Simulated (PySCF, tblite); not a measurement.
**C4H12GeN2Si: geometry, infrared bands and NMR shifts**

What infrared bands and NMR shifts should C4H12GeN2Si (`C[C@@]([GeH3])(CC#N)[SiH2]N`) show?

Programs: tblite 0.8.0 and PySCF 2.14.0, with density-fitted response routines of our own. Each step states its level of theory. These are calculated values for one molecule in the gas phase, unless marked as measured. Atoms are numbered from 0 throughout.

### Step 1. Starting geometry

20 atoms, charge 0, multiplicity 1; geometry from: force field or distance geometry start.

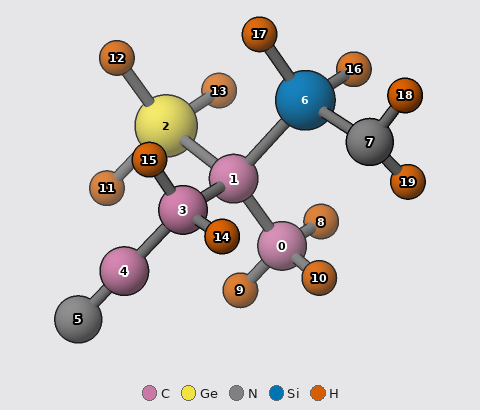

The starting geometry (carbon pink, germanium yellow, nitrogen grey, silicon blue, hydrogen orange), atoms numbered.

### Step 2. Geometry optimisation with GFN2-xTB

The job: settings as JSON, then the geometry in Å.

```
{"job": {"kind": "relax", "xc": "GFN2-xTB", "basis": "xTB"}, "charge": 0, "multiplicity": 1}
C     -0.068800    -0.811300    -1.369300
C     -0.203000     0.076300    -0.124300
Ge    -1.082300     1.749300    -0.580500
C     -0.957600    -0.644500     1.012600
C     -2.328200    -1.033800     0.649900
N     -3.409700    -1.331600     0.342200
Si     1.529700     0.523800     0.490600
N      2.428200    -0.950600     0.975000
H      0.537300    -0.303500    -2.145400
H     -1.083300    -1.014300    -1.797900
H      0.397800    -1.782100    -1.123300
H     -2.508100     1.450700    -1.144800
H     -1.218600     2.642100     0.690700
H     -0.254600     2.493800    -1.663000
H     -0.416100    -1.567300     1.315700
H     -1.018800     0.006000     1.927900
H      2.265200     1.217600    -0.570600
H      1.413500     1.407800     1.657400
H      3.342000    -0.636100     1.355000
H      2.630000    -1.481600     0.099100
```

The run is started by

```bash
$ OMP_NUM_THREADS=1 python probes_run.py task.json out
```

One launch serves the whole session: the jobs run in the order shown.

Output:

```text
step      E/eV     max force
  0    -656.61075    2.416
  1    -656.68696    5.958
  2    -656.82982    0.968
  3    -656.86622    0.451
  4    -656.89289    0.351
  5    -656.91867    0.505
  6    -656.92995    0.322
  7    -656.94231    0.258
  8    -656.95188    0.268
  9    -656.96123    0.257
 10    -656.96758    0.203
 11    -656.97290    0.168
 12    -656.97776    0.212
 13    -656.98198    0.202
 14    -656.98503    0.126
 15    -656.98692    0.088
 16    -656.98842    0.095
 17    -656.99019    0.110
 18    -656.99209    0.113
 19    -656.99355    0.085
 20    -656.99450    0.070
 21    -656.99529    0.064
 22    -656.99610    0.073
 23    -656.99676    0.066
 24    -656.99721    0.054
 25    -656.99761    0.047
 26    -656.99816    0.052
 27    -656.99882    0.064
 28    -656.99941    0.055
 29    -656.99984    0.048
 30    -657.00020    0.044
 31    -657.00056    0.043
 32    -657.00089    0.044
 33    -657.00114    0.036
 34    -657.00132    0.030
 35    -657.00149    0.030
 36    -657.00168    0.041
 37    -657.00186    0.037
 38    -657.00202    0.035
 39    -657.00217    0.036
 40    -657.00230    0.029
 41    -657.00243    0.024
 42    -657.00256    0.027
 43    -657.00267    0.025
 44    -657.00278    0.024
 45    -657.00289    0.027
 46    -657.00299    0.027
 47    -657.00312    0.038
 48    -657.00327    0.037
 49    -657.00342    0.023
 50    -657.00352    0.022
 51    -657.00358    0.018
 52    -657.00362    0.017
 53    -657.00367    0.015
 54    -657.00370    0.012
 55    -657.00371    0.011
 56    -657.00373    0.009
```

The steps of the relaxation: (not every step is listed)

| step | energy from step 0 (eV) | largest force (eV/Å) |
| --- | --- | --- |
| 0 | 0.0000 | 2.4159 |
| 1 | -0.0762 | 5.9584 |
| 2 | -0.2191 | 0.9677 |
| 3 | -0.2555 | 0.4511 |
| 4 | -0.2821 | 0.3508 |
| 5 | -0.3079 | 0.5050 |
| 6 | -0.3192 | 0.3221 |
| 7 | -0.3316 | 0.2580 |
| 8 | -0.3411 | 0.2683 |
| 12 | -0.3670 | 0.2120 |
| 16 | -0.3777 | 0.0954 |
| 20 | -0.3837 | 0.0696 |
| 24 | -0.3865 | 0.0538 |
| 28 | -0.3887 | 0.0551 |
| 32 | -0.3901 | 0.0439 |
| 36 | -0.3909 | 0.0408 |
| 40 | -0.3915 | 0.0288 |
| 44 | -0.3920 | 0.0244 |
| 48 | -0.3925 | 0.0366 |
| 51 | -0.3928 | 0.0175 |
| 52 | -0.3929 | 0.0168 |
| 53 | -0.3929 | 0.0149 |
| 54 | -0.3929 | 0.0124 |
| 55 | -0.3930 | 0.0108 |
| 56 | -0.3930 | 0.0094 |

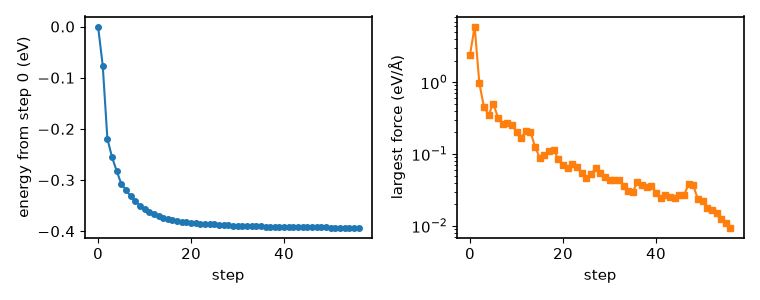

Energy and largest force along the relaxation.

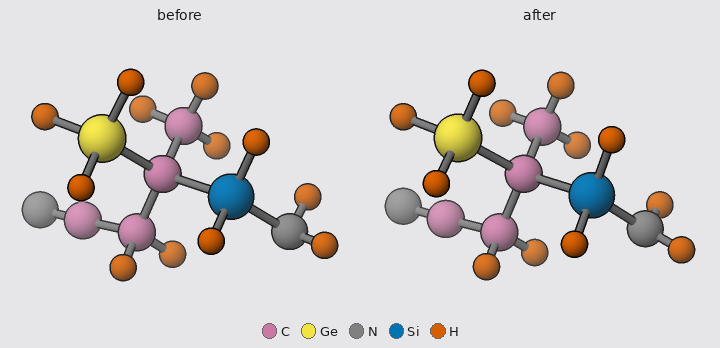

Before and after, at one scale.

Close pairs (by a distance rule), those that changed most:

| bond | before (Å) | after (Å) | change (Å) |
| --- | --- | --- | --- |
| Si6–N7 | 1.793 | 1.725 | -0.068 |
| Ge2–H11 | 1.562 | 1.496 | -0.067 |
| Ge2–H12 | 1.559 | 1.500 | -0.060 |
| Ge2–H13 | 1.553 | 1.499 | -0.054 |
| C1–Ge2 | 1.944 | 1.993 | +0.049 |
| N7–H19 | 1.044 | 1.008 | -0.036 |
| C3–C4 | 1.470 | 1.437 | -0.033 |
| N7–H18 | 1.038 | 1.007 | -0.032 |

The next job starts from the end point, and lists it.

### Step 3. Harmonic vibrations with GFN2-xTB

The job: settings as JSON, then the geometry in Å.

```
{"job": {"kind": "ir", "xc": "GFN2-xTB", "basis": "xTB"}, "charge": 0, "multiplicity": 1}
C     -0.070310    -0.819975    -1.357296
C     -0.147803     0.081085    -0.128184
Ge    -1.152028     1.737520    -0.598059
C     -0.875282    -0.652300     1.010212
C     -2.219283    -0.986939     0.628139
N     -3.283422    -1.229853     0.283939
Si     1.594087     0.588402     0.471815
N      2.375065    -0.881947     0.922975
H      0.467111    -0.320406    -2.163862
H     -1.068681    -1.070651    -1.721823
H      0.444627    -1.754874    -1.130480
H     -2.516377     1.454694    -1.141631
H     -1.304010     2.630993     0.596771
H     -0.414584     2.525974    -1.637788
H     -0.342487    -1.570912     1.276607
H     -0.923164    -0.016408     1.900311
H      2.238190     1.374953    -0.590858
H      1.503468     1.357997     1.714250
H      3.249249    -0.812136     1.417662
H      2.440485    -1.624539     0.244265
```

Output:

```text
mode    cm-1     km/mol
  1      53.7      4.90
  2      61.0      0.56
  3     109.9      4.44
  4     112.6      1.22
  5     133.1      1.06
  6     184.0      0.25
  7     201.6      2.40
  8     212.4     11.41
  9     248.5      2.23
 10     259.1      8.39
 11     261.1      0.55
 12     316.9      1.83
 13     383.0      3.75
 14     449.4      0.79
 15     485.6     24.90
 16     492.3     33.90
 17     519.3    117.70
 18     563.8      1.83
 19     580.7    204.99
 20     602.1     53.99
 21     713.3    189.45
 22     768.4     21.71
 23     772.7    163.27
 24     784.2    427.03
 25     832.0    247.61
 26     852.7    115.32
 27     866.5    117.93
 28     891.6    153.40
 29     903.4     64.50
 30     934.1      9.75
 31    1005.0      0.79
 32    1071.0      0.15
 33    1112.6     12.73
 34    1138.3      6.47
 35    1189.3      1.48
 36    1276.3      8.25
 37    1418.7      4.36
 38    1428.9      5.32
 39    1497.6      2.47
 40    1509.9      8.47
 41    1527.0     50.56
 42    1955.3    168.46
 43    2048.4    427.89
 44    2064.6    395.23
 45    2190.2    413.24
 46    2253.9    270.35
 47    2398.7    209.41
 48    2929.9     20.11
 49    2944.1     17.72
 50    2971.3     39.84
 51    2984.5     52.65
 52    2997.7     24.95
 53    3468.1      3.21
 54    3503.4      0.72
```

The strongest bands and the atoms that carry them (share of the mass-weighted mode):

| cm⁻¹ | km/mol | atoms |
| --- | --- | --- |
| 581 | 205.0 | H18 23 %, H19 22 %, N7 11 %, H17 11 % |
| 784 | 427.0 | H17 24 %, H16 17 %, H12 16 %, H11 16 % |
| 832 | 247.6 | H19 29 %, H18 23 %, N7 11 %, H16 11 % |
| 2048 | 427.9 | H13 52 %, H12 46 % |
| 2065 | 395.2 | H11 76 %, H13 12 % |
| 2190 | 413.2 | H16 94 % |
| 2254 | 270.4 | H17 95 % |
| 2399 | 209.4 | C4 60 %, N5 39 % |

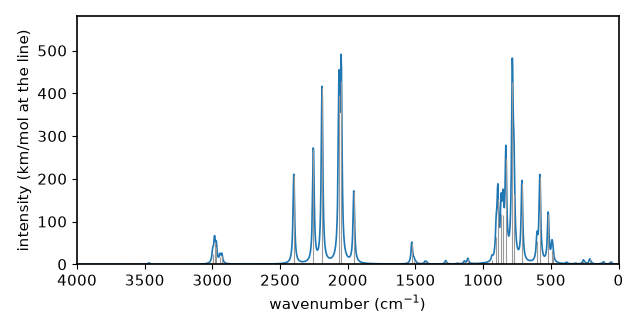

The infrared spectrum from these modes, unscaled. Lines are broadened to a width of 14 cm⁻¹ (Lorentzian).

### Step 4. Shielding tensors: PBE0/pcSseg-1

The job, as its differences from that of step 3:

```diff
@@ -1,2 +1,2 @@
-{"job": {"kind": "ir", "xc": "GFN2-xTB", "basis": "xTB"}, "charge": 0, "multiplicity": 1}
+{"job": {"kind": "nmr", "xc": "PBE0", "basis": "pcSseg-1"}, "charge": 0, "multiplicity": 1}
 C     -0.070310    -0.819975    -1.357296
```

Level: GIAO PBE0/pcSseg-1 NMR shielding, non-relativistic, gas phase.

Output:

```text
coarse grid: 74456 points
cycle   1  E = -2634.5607581229  dE =  1.149e-01  |g| = 1.010e+00  |ddm| = 4.158e+00
cycle   2  E = -2634.4061533467  dE =  1.546e-01  |g| = 1.285e+00  |ddm| = 1.555e+00
cycle   3  E = -2634.6470543765  dE = -2.409e-01  |g| = 3.710e-01  |ddm| = 1.145e+00
cycle   4  E = -2634.6738607207  dE = -2.681e-02  |g| = 1.031e-01  |ddm| = 2.905e-01
cycle   5  E = -2634.6758088463  dE = -1.948e-03  |g| = 2.545e-02  |ddm| = 1.050e-01
cycle   6  E = -2634.6759530143  dE = -1.442e-04  |g| = 4.783e-03  |ddm| = 2.750e-02
cycle   7  E = -2634.6759566040  dE = -3.590e-06  |g| = 1.142e-03  |ddm| = 5.452e-03
final grid: 156248 points
cycle   8  E = -2634.6759375315  dE = -1.227e-07  |g| = 1.298e-03  |ddm| = 4.566e-03
cycle   9  E = -2634.6759372189  dE =  3.126e-07  |g| = 1.791e-03  |ddm| = 3.214e-03
cycle  10  E = -2634.6759379219  dE = -7.030e-07  |g| = 2.758e-04  |ddm| = 1.724e-03
cycle  11  E = -2634.6759379376  dE = -1.569e-08  |g| = 9.133e-05  |ddm| = 2.614e-04
cycle  12  E = -2634.6759379393  dE = -1.688e-09  |g| = 1.537e-05  |ddm| = 7.931e-05
cycle  13  E = -2634.6759379393  dE = -4.093e-11  |g| = 5.370e-06  |ddm| = 1.689e-05
converged SCF energy = -2634.6759379393

GIAO shielding tensors (ppm)
atom      isotropic    diamagn.    paramagn.     s11        s22        s33       span
  0 C      167.757     248.269     -80.512    152.759    162.721    187.791     35.032
  1 C      172.940     253.539     -80.600    160.495    176.995    181.329     20.834
  2 Ge    1547.465    2757.538   -1210.073   1453.136   1479.850   1709.409    256.273
  3 C      162.210     249.616     -87.405    148.754    159.635    178.241     29.486
  4 C       63.170     261.456    -198.287    -54.249    -46.950    290.708    344.958
  5 N      -35.925     340.901    -376.826   -202.352   -198.982    293.560    495.911
  6 Si     373.348     880.964    -507.617    343.355    361.025    415.664     72.309
  7 N      265.907     316.683     -50.775    240.184    258.883    298.655     58.471
  8 H       30.366      31.849      -1.483     25.784     27.749     37.565     11.781
  9 H       29.567      32.224      -2.657     24.945     28.489     35.267     10.322
 10 H       30.706      32.446      -1.739     25.366     28.945     37.808     12.443
 11 H       27.654      31.031      -3.377     20.717     23.686     38.558     17.840
 12 H       28.214      30.502      -2.287     21.457     23.051     40.135     18.678
 13 H       28.283      30.699      -2.415     21.367     23.466     40.017     18.649
 14 H       28.876      30.148      -1.272     22.317     29.500     34.812     12.495
 15 H       29.155      30.224      -1.070     24.414     27.595     35.455     11.041
 16 H       26.696      30.576      -3.880     21.862     26.416     31.810      9.948
 17 H       27.102      30.528      -3.426     23.204     26.284     31.819      8.615
 18 H       31.637      28.711       2.926     23.602     26.542     44.767     21.164
 19 H       31.694      32.101      -0.407     22.904     30.492     41.686     18.781
```

It took 93 s on 1 thread of Arm Neoverse N1, shared host; peak memory 1.1 GiB.

Shifts follow as δ = σ(reference) − σ, with reference shieldings (ppm) from runs at the same level and on the same kind of geometry: 1H TMS 31.72, 13C TMS 186.9, 29Si TMS 349.2, 15N NH3 267.7, 73Ge GeMe4 1331. The references are single molecules in the gas phase, so shifts against H2O, NH3, PH3, H3PO4 or CFCl3 are not on the usual liquid scales and can be off by tens of ppm. Atoms listed in one row are averaged.

| atoms | environment | σ (ppm) | δ (ppm) |
| --- | --- | --- | --- |
| C4 | nitrile carbon | 63.2 | 123.8 |
| C3 | sp3 CH2 α to a nitrile | 162.2 | 24.7 |
| C0 | methyl carbon | 167.8 | 19.2 |
| C1 | fully substituted sp3 carbon bonded to Ge and Si | 172.9 | 14.0 |
| H16 | hydrogen on a silicon bonded to C, N | 26.70 | 5.02 |
| H17 | hydrogen on a silicon bonded to C, N | 27.10 | 4.61 |
| H11, H12, H13 | hydrogen on a germanium bonded to C | 28.05 | 3.67 |
| H14 | hydrogen on an sp3 CH2 α to a nitrile | 28.88 | 2.84 |
| H15 | hydrogen on an sp3 CH2 α to a nitrile | 29.15 | 2.56 |
| H8, H9, H10 | hydrogen on a methyl carbon | 30.21 | 1.50 |
| H18, H19 | hydrogen on a nitrogen bonded to Si | 31.67 | 0.05 |
| Ge2 | germanium bonded to C, 3 H | 1547 | -217 |
| N5 | nitrile nitrogen | -35.9 | 303.7 |
| N7 | nitrogen bonded to Si, 2 H | 265.9 | 1.8 |
| Si6 | silicon bonded to C, N, 2 H | 373.3 | -24.2 |

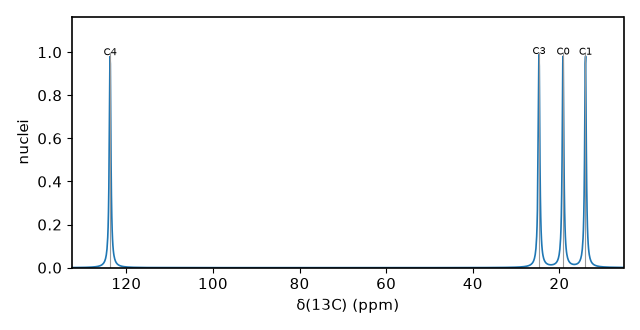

13C lines at the computed shifts, without couplings. Lines are broadened to a width of 0.44 ppm (Lorentzian).

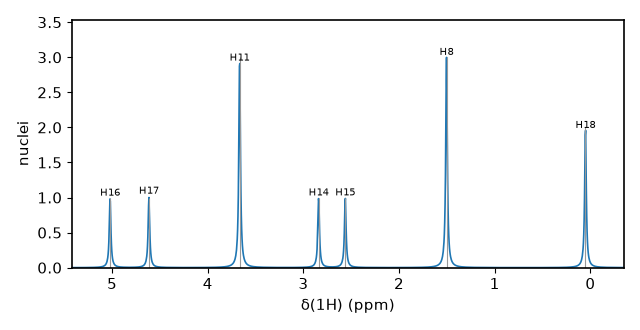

1H lines at the computed shifts, without couplings. Lines are broadened to a width of 0.02 ppm (Lorentzian).

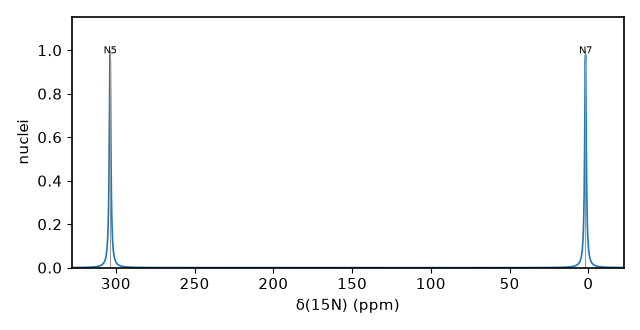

15N lines at the computed shifts, without couplings. Lines are broadened to a width of 1 ppm (Lorentzian).

Charges from the same density, by scheme (e):

| atoms | Mulliken | IAO | Hirshfeld | ESP fit |
| --- | --- | --- | --- | --- |
| C0 | -0.16 | -0.41 | -0.12 | -0.59 |
| C1 | -0.99 | -0.43 | -0.13 | 0.16 |
| Ge2 | 0.26 | 0.44 | 0.29 | 0.10 |
| C3 | -0.08 | -0.29 | -0.05 | -0.53 |
| C4 | 0.06 | 0.14 | 0.09 | 0.49 |
| N5 | -0.24 | -0.26 | -0.23 | -0.51 |
| Si6 | 0.80 | 0.88 | 0.36 | 0.62 |
| N7 | -0.63 | -0.84 | -0.31 | -1.03 |

ESP fit charges:

C0 -0.59; C1 0.16; Ge2 0.10; C3 -0.53; C4 0.49; N5 -0.51; Si6 0.62; N7 -1.03; H8 0.16; H9 0.18; H10 0.17; H11 0.00; H12 -0.06; H13 -0.05; H14 0.20; H15 0.18; H16 -0.16; H17 -0.12; H18 0.41; H19 0.37

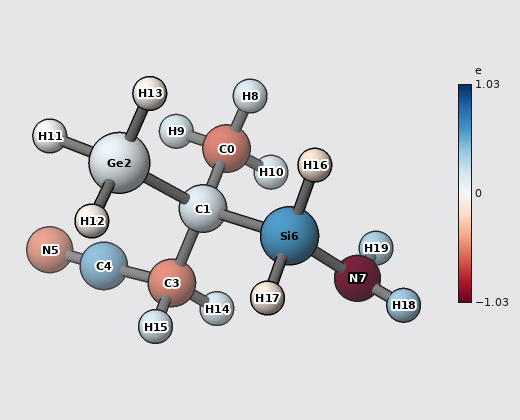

ESP fit charges, as colours on the atoms.

Mayer bond orders: C0–C1 0.99, C1–Ge2 0.85, C1–C3 0.97, C3–C4 1.02, C4–N5 3.04, C1–Si6 0.82, Si6–N7 1.03.

### Step 5. What came out

| quantity | value |
| --- | --- |
| strongest single infrared mode (GFN2-xTB) | 2048 cm⁻¹, 428 km/mol |
| zero-point energy (GFN2-xTB) | 90.7 kcal/mol |
| 13C shifts against TMS (PBE0/pcSseg-1) | 123.8, 24.7, 19.2, 14.0 ppm |
| 1H shifts against TMS (PBE0/pcSseg-1, means over atoms taken as alike) | 5.02, 4.61, 3.67, 2.84, 2.56, 1.50, 0.05 ppm |
| 73Ge shifts against GeMe4 (PBE0/pcSseg-1) | -217 ppm |
| 15N shifts against NH3 (PBE0/pcSseg-1) | 303.7, 1.8 ppm |
| 29Si shifts against TMS (PBE0/pcSseg-1) | -24.2 ppm |

**Reading.** Relaxing lowered the energy by 0.393 eV in 56 steps; the close pair that moved most is Si6–N7, from 1.793 to 1.725 Å. No mode is imaginary among the 54: a minimum at this level. The strongest single mode, at 2048 cm⁻¹, moves mainly H13 and H12. Unscaled tight-binding wavenumbers are off by several per cent, some by more. Its intensities can rank the bands wrongly. The most deshielded carbon is C4 (nitrile carbon), at 123.8 ppm: C≡N carbons fall here, among the sp2 signals but without a proton. At PBE0/pcSseg-1: The largest span, 496 ppm, is at N5, where the paramagnetic term is -377 ppm. Spin-orbit coupling is left out, which matters for shieldings and couplings at and beside the heavy atoms.
